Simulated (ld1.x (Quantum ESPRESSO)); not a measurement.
**Pseudopotential generation for phosphorus: PAW, LDA (PW92)**

Task: generate the file, and judge it by its errors in other configurations, its logarithmic derivatives, its ghosts and its cutoff.

Program: ld1.x (Quantum ESPRESSO) 7.5. Reference atom: LDA (PW92), scalar-relativistic, spherical and spin-unpolarised. All values are calculated.

## Step 1: Settings

The settings as typed:

```json
{
  "element": "phosphorus (P, Z = 15)",
  "type": "PAW",
  "frozen core": "[He]",
  "valence charge": "13",
  "reference configuration": "2s2 2p6 3s2 3p3",
  "partial waves": "2s (bound): rcut 0.70, rcutus 0.90 bohr; 3s (bound): rcut 0.70, rcutus 0.90 bohr; 2p (bound): rcut 0.90, rcutus 1.05 bohr; 3p (bound): rcut 0.90, rcutus 1.05 bohr; 3d channel at 0.45 Ry: rcut 0.70, rcutus 0.85 bohr; 3d channel at 1.85 Ry: rcut 0.70, rcutus 0.85 bohr",
  "local potential": "all-electron potential smoothed inside 0.85 bohr (lloc = -2)",
  "core correction": "Bessel-smoothed model core, default radius (core density twice the valence density)",
  "augmentation charge": "BG, radius 0.80 bohr"
}
```

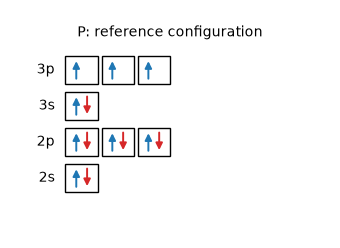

The outer shells as boxes. The arrows follow Hund's rule for the drawing; the calculation itself is spin-unpolarised.

An earlier all-electron run gives the scale for the radii.

All-electron outer shells of the reference configuration (LDA (PW92), scalar-relativistic, ld1.x):

```csv
shell,level (eV),outermost node (bohr),outermost maximum (bohr)
1s,-2076.06,–,0.07
2s,-173.15,0.14,0.42
2p,-124.52,–,0.35
3s,-14.02,0.66,1.56
3p,-5.60,0.64,1.83
```

## Step 2: Generation

Contents of P.in:

```
 &input
   title='P', zed=15., rel=1, dft='PW', iswitch=3,
   config='[Ne] 3s2 3p3 3d-2',
   nld=3, rlderiv=1.15, eminld=-15.0, emaxld=5.0, deld=0.04
 /
 &inputp
   pseudotype=3, lpaw=.true., tm=.true., lloc=-2, rcloc=0.85,
   nlcc=.true., new_core_ps=.true.,
   which_augfun='BG', rmatch_augfun=0.80,
   file_pseudopw='P.UPF', file_wfcaegen='ae.wfc', file_wfcncgen='nc.wfc', file_beta='beta', file_chi='chi', file_wfcusgen='us.wfc'
 /
6
2S  1  0   2.00   0.00  0.70  0.90  0.0
3S  2  0   2.00   0.00  0.70  0.90  0.0
2P  2  1   6.00   0.00  0.90  1.05  0.0
3P  3  1   3.00   0.00  0.90  1.05  0.0
3D  3  2  -2.00   0.45  0.70  0.85  0.0
3D  3  2  -2.00   1.85  0.70  0.85  0.0
 &test
   configts(1)='2s2 2p6 3s2 3p3'
 /
```

On the command line:

```console
$ ld1.x < P.in > P.out
```

The output, P.out (without the banner and most projector matrices):

```text
     Program LD1 v.7.5
     --------------------------- All-electron run ----------------------------

     P
     scalar relativistic calculation

     atomic number is 15.00
     dft =PW   lsd =0 sic =0 latt =0  beta=0.20 tr2=1.0E-14
     Exchange-correlation= PW
                           (   1   4   0   0   0   0   0)
     mesh =1147 r(mesh) = 101.18493 a.u. xmin = -7.00 dx = 0.01250
     1 Ry =  13.60569312 eV, c = 137.03599908

     n l     nl                  e(Ry)          e(Ha)          e(eV)
     1 0     1S 1( 2.00)      -152.5876       -76.2938     -2076.0607
     2 0     2S 1( 2.00)       -12.7261        -6.3630      -173.1468
     2 1     2P 1( 6.00)        -9.1519        -4.5759      -124.5176
     3 0     3S 1( 2.00)        -1.0302        -0.5151       -14.0165
     3 1     3P 1( 3.00)        -0.4114        -0.2057        -5.5968

     final scf error:  8.3E-15 reached in  25 iterations

     Etot =    -681.576847 Ry,    -340.788423 Ha,   -9273.325416 eV

     Ekin =     683.091813 Ry,     341.545906 Ha,    9293.937579 eV
     Encl =   -1627.778951 Ry,    -813.889475 Ha,  -22147.060873 eV
     Eh   =     306.790082 Ry,     153.395041 Ha,    4174.091708 eV
     Exc  =     -43.679791 Ry,     -21.839895 Ha,    -594.293830 eV

     normalization and overlap integrals

     s(1S/1S) =  1.000000  <r> =   0.1039  <r2> =    0.0145  r(max) =   0.0675
     s(2S/2S) =  1.000000  <r> =   0.5220  <r2> =    0.3251  r(max) =   0.4187
     s(2P/2P) =  1.000000  <r> =   0.4863  <r2> =    0.2972  r(max) =   0.3515
     s(3S/3S) =  1.000000  <r> =   1.8933  <r2> =    4.1834  r(max) =   1.5557
     s(3P/3P) =  1.000000  <r> =   2.3727  <r2> =    6.7914  r(max) =   1.8302

     ------------------------ End of All-electron run ------------------------

     --------------------- Generating PAW atomic setup --------------------

      Generating local potential from pseudized AE potential:
      Matching radius rcloc =   0.8500
      Enforcing V''(0)=0 (lloc=-2)

      Local pseudo, rcloc= 0.854 Estimated cut-off energy=    41.45 Ry

      Computing core charge for nlcc:

       r > 0.14 : true rho core
      Core charge pseudized with two Bessel functions
      Integrated core pseudo-charge :   1.65
      Wfc-us  2S rcutus= 0.898  Estimated cut-off energy=    65.80 Ry
      Wfc-us  3S rcutus= 0.898  Estimated cut-off energy=   137.90 Ry
      Wfc-us  2P rcutus= 1.043  Estimated cut-off energy=    78.12 Ry
      Wfc-us  3P rcutus= 1.043  Estimated cut-off energy=   152.23 Ry
      Wfc-us  3D rcutus= 0.854  Estimated cut-off energy=   143.65 Ry
      Wfc-us  3D rcutus= 0.854  Estimated cut-off energy=   145.28 Ry

     Required augmentation: BG   radius:    0.800000
     Message from routine us2paw:
     WARNING: using Bloechl style augmentation functions is not a good idea, as analytical overlap are not implemented in pwscf: use BESSEL or GAUSS instead.
     Message from routine us2paw:
     WARNING: using Bloechl style augmentation functions is not a good idea, as analytical overlap are not implemented in pwscf: use BESSEL or GAUSS instead.
     Message from routine us2paw:
     WARNING: using Bloechl style augmentation functions is not a good idea, as analytical overlap are not implemented in pwscf: use BESSEL or GAUSS instead.
     Message from routine us2paw:
     WARNING: using Bloechl style augmentation functions is not a good idea, as analytical overlap are not implemented in pwscf: use BESSEL or GAUSS instead.
     [... 1 repeated line left out ...]
     WARNING: using Bloechl style augmentation functions is not a good idea, as analytical overlap are not implemented in pwscf: use BESSEL or GAUSS instead.
     [... 1 repeated line left out ...]
     WARNING: using Bloechl style augmentation functions is not a good idea, as analytical overlap are not implemented in pwscf: use BESSEL or GAUSS instead.
     [... 1 repeated line left out ...]
     WARNING: using Bloechl style augmentation functions is not a good idea, as analytical overlap are not implemented in pwscf: use BESSEL or GAUSS instead.
     [... 1 repeated line left out ...]
     WARNING: using Bloechl style augmentation functions is not a good idea, as analytical overlap are not implemented in pwscf: use BESSEL or GAUSS instead.
     [... 1 repeated line left out ...]
     WARNING: using Bloechl style augmentation functions is not a good idea, as analytical overlap are not implemented in pwscf: use BESSEL or GAUSS instead.
     [... 1 repeated line left out ...]
     WARNING: using Bloechl style augmentation functions is not a good idea, as analytical overlap are not implemented in pwscf: use BESSEL or GAUSS instead.
     [... 1 repeated line left out ...]
     WARNING: using Bloechl style augmentation functions is not a good idea, as analytical overlap are not implemented in pwscf: use BESSEL or GAUSS instead.
     [... 1 repeated line left out ...]
     WARNING: using Bloechl style augmentation functions is not a good idea, as analytical overlap are not implemented in pwscf: use BESSEL or GAUSS instead.
     [... 1 repeated line left out ...]
     WARNING: using Bloechl style augmentation functions is not a good idea, as analytical overlap are not implemented in pwscf: use BESSEL or GAUSS instead.
     [... 1 repeated line left out ...]
     WARNING: using Bloechl style augmentation functions is not a good idea, as analytical overlap are not implemented in pwscf: use BESSEL or GAUSS instead.
     [... 1 repeated line left out ...]
     WARNING: using Bloechl style augmentation functions is not a good idea, as analytical overlap are not implemented in pwscf: use BESSEL or GAUSS instead.
     [... 1 repeated line left out ...]
     WARNING: using Bloechl style augmentation functions is not a good idea, as analytical overlap are not implemented in pwscf: use BESSEL or GAUSS instead.
     [... 1 repeated line left out ...]
     WARNING: using Bloechl style augmentation functions is not a good idea, as analytical overlap are not implemented in pwscf: use BESSEL or GAUSS instead.
     [... 1 repeated line left out ...]
     WARNING: using Bloechl style augmentation functions is not a good idea, as analytical overlap are not implemented in pwscf: use BESSEL or GAUSS instead.
     [... 1 repeated line left out ...]
     WARNING: using Bloechl style augmentation functions is not a good idea, as analytical overlap are not implemented in pwscf: use BESSEL or GAUSS instead.
     [... 1 repeated line left out ...]
     WARNING: using Bloechl style augmentation functions is not a good idea, as analytical overlap are not implemented in pwscf: use BESSEL or GAUSS instead.
     [... 1 repeated line left out ...]
     WARNING: using Bloechl style augmentation functions is not a good idea, as analytical overlap are not implemented in pwscf: use BESSEL or GAUSS instead.
     [... 1 repeated line left out ...]
     WARNING: using Bloechl style augmentation functions is not a good idea, as analytical overlap are not implemented in pwscf: use BESSEL or GAUSS instead.
     [... 1 repeated line left out ...]
     WARNING: using Bloechl style augmentation functions is not a good idea, as analytical overlap are not implemented in pwscf: use BESSEL or GAUSS instead.
     [... 1 repeated line left out ...]
     WARNING: using Bloechl style augmentation functions is not a good idea, as analytical overlap are not implemented in pwscf: use BESSEL or GAUSS instead.
     [... 1 repeated line left out ...]
     WARNING: using Bloechl style augmentation functions is not a good idea, as analytical overlap are not implemented in pwscf: use BESSEL or GAUSS instead.
     [... 1 repeated line left out ...]
     WARNING: using Bloechl style augmentation functions is not a good idea, as analytical overlap are not implemented in pwscf: use BESSEL or GAUSS instead.
     [... 1 repeated line left out ...]
     WARNING: using Bloechl style augmentation functions is not a good idea, as analytical overlap are not implemented in pwscf: use BESSEL or GAUSS instead.
     Gaussians generated with zeta:    49.438477

     Estimated PAW energy = -267.035755 Ryd

     The PAW screened D coefficients
    -5.67860    -0.66075     0.00000     0.00000     0.00000     0.00000
    -0.66075    -1.04076     0.00000     0.00000     0.00000     0.00000
     0.00000     0.00000    -9.32669    -2.00696     0.00000     0.00000
     0.00000     0.00000    -2.00696    -5.07383     0.00000     0.00000
     0.00000     0.00000     0.00000     0.00000    -0.48501    -0.50366
     0.00000     0.00000     0.00000     0.00000    -0.50366    -0.52214

     The PAW descreened D coefficients (US)
    -3.08359    -4.11089     0.00000     0.00000     0.00000     0.00000
    -4.11089    -3.80900     0.00000     0.00000     0.00000     0.00000
     0.00000     0.00000    11.70519    -5.12149     0.00000     0.00000
     0.00000     0.00000    -5.12149   -11.33454     0.00000     0.00000
     0.00000     0.00000     0.00000     0.00000    -0.44819    -0.44867
     0.00000     0.00000     0.00000     0.00000    -0.44867    -0.44774

     ------------------- End of pseudopotential generation -------------------

     [... the all-electron block is printed once more ...]


     Computing logarithmic derivative in   1.14536

       Warning: n=2, l=1 expected 0 nodes, found 1
       Setting wfc to zero for this iteration
       (This warning will only be printed once per wavefunction)

     Computing logarithmic derivative in   1.14536
     Computing the partial wave expansion
     R is outside the sphere for l=    0 j= 0.00
     R is outside the sphere for l=    0 j= 0.00
     R is outside the sphere for l=    1 j= 0.00
     R is outside the sphere for l=    1 j= 0.00
     R is outside the sphere for l=    2 j= 0.00
     R is outside the sphere for l=    2 j= 0.00

     ---------------------- Testing the pseudopotential ----------------------

     P
     scalar relativistic calculation

     atomic number is 15.00   valence charge is 13.00
     dft = SLA  PW   NOGX NOGC   lsd =0 sic =0 latt =0  beta=0.20 tr2=1.0E-14
     mesh =1147 r(mesh) = 101.18493 xmin = -7.00 dx = 0.01250

     n l     nl             e AE (Ry)        e PS (Ry)    De AE-PS (Ry)
     1 0     2S   1( 2.00)      -12.72605      -12.72556       -0.00049
     2 1     2P   1( 6.00)       -9.15187       -9.15128       -0.00059
     2 0     3S   1( 2.00)       -1.03020       -1.03014       -0.00005
     3 1     3P   1( 3.00)       -0.41135       -0.41134       -0.00002

     eps = 4.6E-15  iter = 14

     Etot =    -681.576847 Ry,    -340.788423 Ha,   -9273.325416 eV
     Etotps =  -267.035617 Ry,    -133.517809 Ha,   -3633.204660 eV

     Ekin =     257.666392 Ry,     128.833196 Ha,    3505.729858 eV
     Encl =    -655.661071 Ry,    -327.830535 Ha,   -8920.723324 eV
     Ehrt =     174.639699 Ry,      87.319850 Ha,    2376.094155 eV
     Ecxc =     -43.680637 Ry,     -21.840319 Ha,    -594.305349 eV
     (Ecc =     -10.828280 Ry,      -5.414140 Ha,    -147.326256 eV)

     ---------------------- End of pseudopotential test ----------------------
```

It took 1.4 s on 1 thread of Neoverse-N1, shared host. This counts the later configuration tests of the new file too.

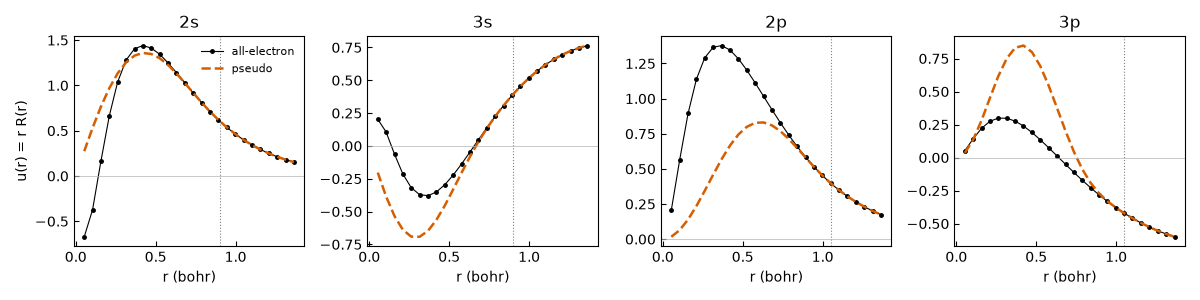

All-electron and pseudo partial waves (2s, 3s, 2p, 3p), with the matching radii dotted. The curves join 26 sampled radii.

## Step 3: Testing the new file in other configurations

Contents of P.test.in:

```
 &input
   title='P', zed=15., rel=1, dft='PW', iswitch=2,
   config='[Ne] 3s2 3p3 3d-2'
 /
 &test
   file_pseudo='P.UPF', nconf=10,
   configts(1)='2s2 2p6 3s2 3p3',
   configts(2)='2s2 2p6 3s2 3p2',
   configts(3)='2s2 2p6 3s2 3p1',
   configts(4)='2s2 2p6 3s2 3p0',
   configts(5)='2s1 2p6 3s2 3p3',
   configts(6)='2s2 2p6 3s2 3p2.5',
   configts(7)='2s2 2p6 3s1 3p0',
   configts(8)='2s2 2p6 3s0 3p5',
   configts(9)='2s2 2p6 3s2 3p3', lsdts(9)=1,
   configts(10)='2s2 2p6 3s2 3p2', lsdts(10)=1
 /
```

On the command line:

```console
$ ld1.x < P.test.in > P.test.out
```

P.test.out, the pseudopotential blocks, each with the warnings that came before it:

```text
     Warning: n=2, l=1 expected 0 nodes, found 1
     ---------------------- Testing the pseudopotential ----------------------

     P
     scalar relativistic calculation

     atomic number is 15.00   valence charge is 13.00
     dft =SLA  PW   NOGX NOGC   lsd =0 sic =0 latt =0  beta=0.20 tr2=1.0E-14
     mesh =1147 r(mesh) = 101.18493 xmin = -7.00 dx = 0.01250

     n l     nl             e AE (Ry)        e PS (Ry)    De AE-PS (Ry)
     1 0     2S   1( 2.00)      -12.72605      -12.72556       -0.00049
     2 1     2P   1( 6.00)       -9.15187       -9.15128       -0.00059
     2 0     3S   1( 2.00)       -1.03020       -1.03014       -0.00005
     3 1     3P   1( 3.00)       -0.41135       -0.41134       -0.00002

     eps = 9.6E-15  iter = 15

     Etot =    -681.576847 Ry,    -340.788423 Ha,   -9273.325416 eV
     Etotps =  -267.035616 Ry,    -133.517808 Ha,   -3633.204646 eV

     Ekin =     257.666392 Ry,     128.833196 Ha,    3505.729859 eV
     Encl =    -655.661070 Ry,    -327.830535 Ha,   -8920.723306 eV
     Ehrt =     174.639699 Ry,      87.319849 Ha,    2376.094149 eV
     Ecxc =     -43.680637 Ry,     -21.840319 Ha,    -594.305348 eV
     (Ecc =     -10.828280 Ry,      -5.414140 Ha,    -147.326256 eV)

     ---------------------- End of pseudopotential test ----------------------
```

9 tests gave no usable energy difference (2s2 2p6 3s2 3p2; 2s2 2p6 3s2 3p1; 2s2 2p6 3s2 3p0; 2s1 2p6 3s2 3p3; others); the test run stopped with "negative rho".

## Step 4: Scattering by logarithmic derivatives

Taken from the files of the generation run. The phase is arctan(r·u′/u) with u = r·R, unwrapped, with energies in Ry. A pole is an energy at which the radial function vanishes at the test radius. The pseudo phase is shifted by a multiple of π to meet the all-electron one at the reference energy. Levels narrower than the energy grid can be missing from the poles. The last column is the largest difference on the grid between −1 and +1 Ry.

| channel | radius (bohr) | reference (Ry) | poles AE | poles PS | window around the reference with phases within 0.05 rad (Ry) | largest difference near zero (rad) |
| --- | --- | --- | --- | --- | --- | --- |
| s | 1.15 | -1.03 | -12.13 | -12.13 | the whole range | 0.000 |
| p | 1.15 | -0.41 | -8.59 | -8.59 | the whole range | 0.000 |
| d | 1.15 | 0.45 | none | none | the whole range | 0.000 |

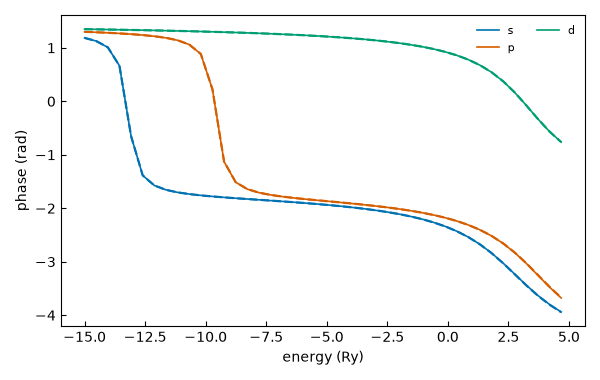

All-electron (solid) and pseudo (dashed) phases against energy.

## Step 5: Cutoff and ghost test in a Bessel basis

A separate test, outside the generator: the pseudo-atom's Hamiltonian at the reference potential is diagonalised in spherical Bessel functions j_l(qr) that vanish at 20 bohr, with q² up to the cutoff.

All-electron valence levels (Ry): 2s -12.7261, 3s -1.0302, 2p -9.1519, 3p -0.4113. The lowest levels of each channel (Ry) by cutoff; the last column sums, over occupied levels, occupation times the distance from the level at 400 Ry. A positive value at high cutoff is not a bound level.

```csv
cutoff (Ry),s #1,s #2,p #1,p #2,d #1,f #1,Σ f·Δε (mRy)
8,-8.9944,-0.4522,-4.2170,-0.0456,0.0657,0.1151,39325.9
21,-12.0240,-0.7838,-8.1928,-0.1667,0.0653,0.1151,8385.7
50,-12.7031,-0.9406,-9.1177,-0.2401,0.0652,0.1151,944.3
90,-12.7252,-1.0154,-9.1510,-0.3241,0.0651,0.1151,298.6
160,-12.7260,-1.0299,-9.1518,-0.4090,0.0651,0.1151,8.5
180,-12.7260,-1.0300,-9.1518,-0.4101,0.0651,0.1151,4.7
260,-12.7261,-1.0302,-9.1519,-0.4112,0.0651,0.1151,0.8
350,-12.7261,-1.0302,-9.1519,-0.4113,0.0651,0.1151,0.1
400,-12.7261,-1.0302,-9.1519,-0.4114,0.0651,0.1151,0.0
```

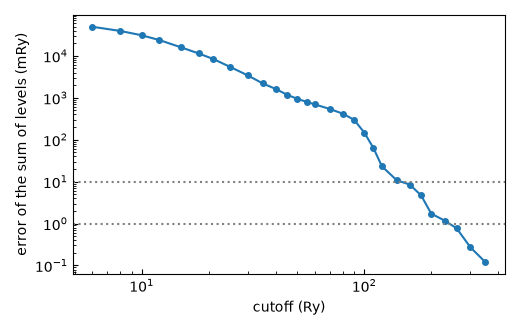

Occupation-weighted error of the valence levels against the cutoff; the dotted lines mark 10 and 1 mRy.

The sum stays within 10 mRy from 160 Ry and within 1 mRy from 260 Ry. The sum leaves out empty levels, which can need more. Ghost test: no level below the all-electron spectrum of its channel (s, p, d, f tested).

## Step 6: What came out

| quantity | value |
| --- | --- |
| cutoffs for 10 and 1 mRy, occupied levels | 160 Ry and 260 Ry |
| bound ghosts | none found |
| configuration tests | no usable energy difference |
| largest phase difference near zero energy, channels read | 0.000 rad |
| lowest eigenvalue of the overlap (Bessel basis) | 0.112 (p) |

What this shows: The test run broke off, so later configurations gave nothing; no test gave an energy difference. The potential is very hard: the looser tolerance needs 160 Ry. The slowest occupied level is 3p: taken alone it needs 200 Ry to come within 1 mRy, against 140 Ry for 3s. It is free of bound ghosts as far as tested. Near zero energy the phases of the channels with partial waves agree within 0.001 rad. These are tests on the free atom; a crystal test is still owed.
